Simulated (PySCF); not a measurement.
## A study: C$_{3}$H$_{8}$S, SMILES `CC(C)S`

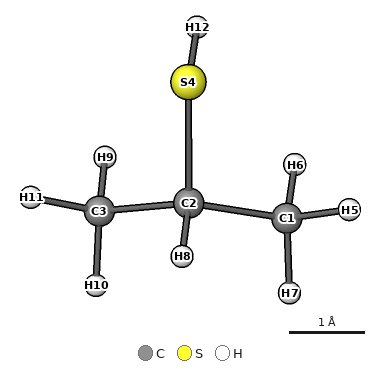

The molecule, with its atoms numbered as below. No frequency check shows the geometry to be a minimum.

Geometry (Å), atoms numbered from 1:

```
C1      -1.0748   -1.2631   -0.1186
C2      -0.4176   -0.0001    0.4116
C3      -1.0744    1.2633   -0.1187
S4       1.3783   -0.0001    0.0163
H5      -0.5613   -2.1470    0.2523
H6      -1.0490   -1.2785   -1.2072
H7      -2.1139   -1.3037    0.2030
H8      -0.4311   -0.0002    1.5046
H9      -1.0485    1.2787   -1.2073
H10     -2.1135    1.3044    0.2029
H11     -0.5605    2.1471    0.2522
H12      1.2251   -0.0013   -1.3065
```

Part 1: Bonding charge

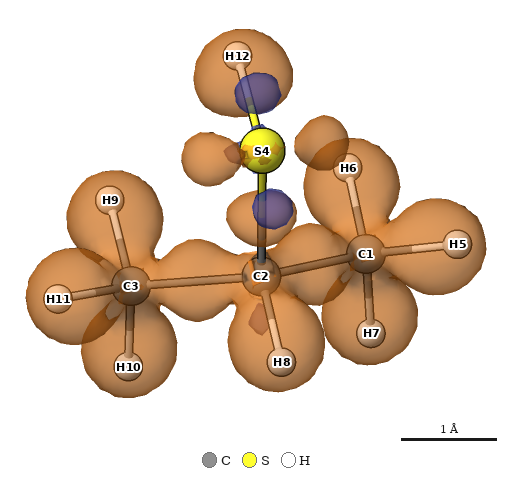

Deformation density (molecule less spherical, spin-averaged free atoms at the same positions), surfaces at ±0.14 e/Å³; orange: gain, blue: loss.

PySCF calculation, ωB97X/def2-TZVP, gas phase; geometry: GFN2-xTB.

Question: How much density has each bond gained at its critical point, relative to the free atoms?

Answer: C2–H8: +0.77 e/Å³ at the bond critical point (bond length 1.09 Å, Mayer order 1.0). C1–H5 and C3–H11: +0.74 e/Å³ at the bond critical point (bond length 1.09 Å, Mayer order 1.0). C1–H7 and C3–H10: +0.72 e/Å³ at the bond critical point (bond length 1.09 Å, Mayer order 1.0). C1–H6 and C3–H9: +0.72 e/Å³ at the bond critical point (bond length 1.09 Å, Mayer order 1.0). C1–C2 and C2–C3: +0.51 e/Å³ at the bond critical point (bond length 1.52 Å, Mayer order 1.0). S4–H12: +0.45 e/Å³ at the bond critical point (bond length 1.33 Å, Mayer order 1.0). C2–S4: +0.28 e/Å³ at the bond critical point (bond length 1.84 Å, Mayer order 1.0). In all, 2.7 electrons gather in the regions of gain relative to the promolecule.

Question: Where do the Hirshfeld charges lie?

Answer: The highest Hirshfeld charge is on H8 (+0.05 e), the lowest on C1 and C3 (−0.14 e).

```tsv
atom	charge (e)
C1	−0.14
C2	−0.03
C3	−0.14
S4	−0.06
H5	+0.04
H6	+0.04
H7	+0.05
H8	+0.05
H9	+0.04
H10	+0.05
H11	+0.04
H12	+0.04
```

Part 2: Bond critical points

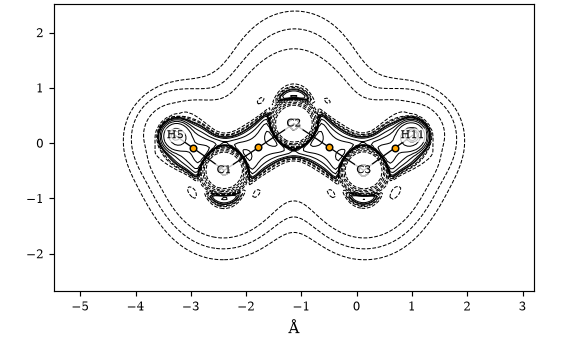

Negative Laplacian of the density (−∇²ρ) in the plane of C1, C2, C3, H5 and H11 (solid lines positive, dashed lines negative, contours at ±0.02 to ±8 a.u.), with bond paths and bond critical points (dots).

Question: Sort the bonds in the plane by the sign of ∇²ρ at their critical points.

Answer: Concentrated (∇²ρ < 0): C1–H5 and C3–H11 (−0.97 a.u.); C1–C2 and C2–C3 (−0.64 a.u.). At none is it depleted.

Question: Where along C1–H5 does the critical point lie?

Answer: 0.69 Å from C1 and 0.39 Å from H5.

Part 3: Local ionisation energy

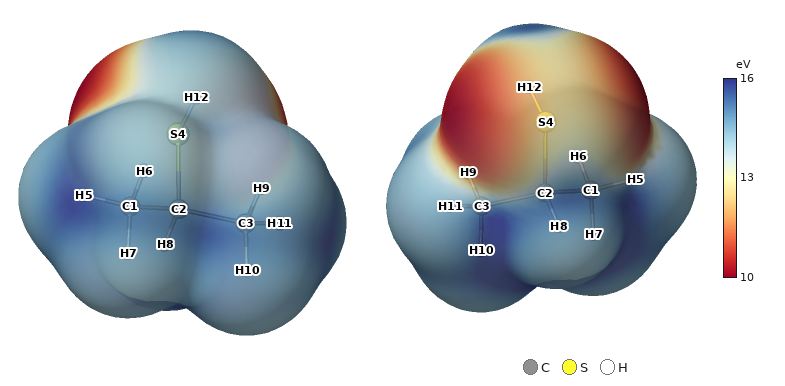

Average local ionisation energy on the surface of electron density 0.001 a.u. (back view left, front view right).

Question: Where are the most loosely bound electrons on this surface?

Answer: The lowest value is 10.0 eV, near S4 (2.31 Å) and H11 (2.48 Å), and at like points elsewhere. Further minima include 14.1 eV, 1.4 Å from H10, and at like points elsewhere; 14.3 eV, 1.4 Å from H8. For comparison, the highest occupied orbital lies at −9.1 eV.

Part 4: Excited states

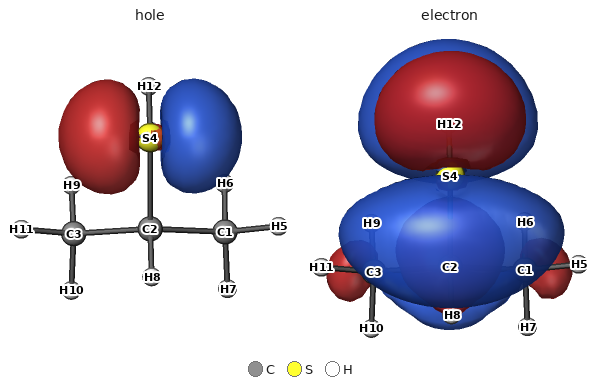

Leading natural transition orbital pair of S₁ (TDA singlet states); the surfaces enclose about 70 % of each orbital's density.

Method: M06-2X/6-31+G*; geometry: GFN2-xTB; program: PySCF.

Question: Give its energy and the atoms that hole and electron lie on.

Answer: 5.37 eV (231 nm), f = 0.010; the leading pair carries 100 %; hole on S4 (83 %), electron on S4 (52 %), H12 (16 %) and C2 (13 %); their centroids lie 0.2 Å apart. The HOMO–LUMO gap is 8.46 eV.

Part 5: Localised orbitals

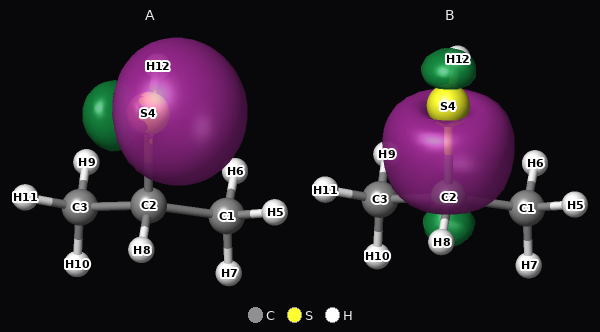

Foster–Boys orbitals, occupied; each surface holds about 85 % of the orbital's density. Energies are diagonal elements of the Fock matrix.

PySCF calculation, B3LYP/def2-SVPD, gas phase; geometry: GFN2-xTB.

Question: Identify each orbital.

Answer: By panel:
- A: lone pair on S4 (sp2-type) (S4 99 %; −10.0 eV)
- B: σ bond S4–C2 (S4 52 %, C2 46 %; −14.2 eV)

Run times: 3 timed runs behind this (inputs of 12 atoms) took 26 s to 6.3 min of wall time each, on one thread of Intel Xeon Platinum 8175M (Skylake/Cascade Lake). The hosts were shared with other jobs.
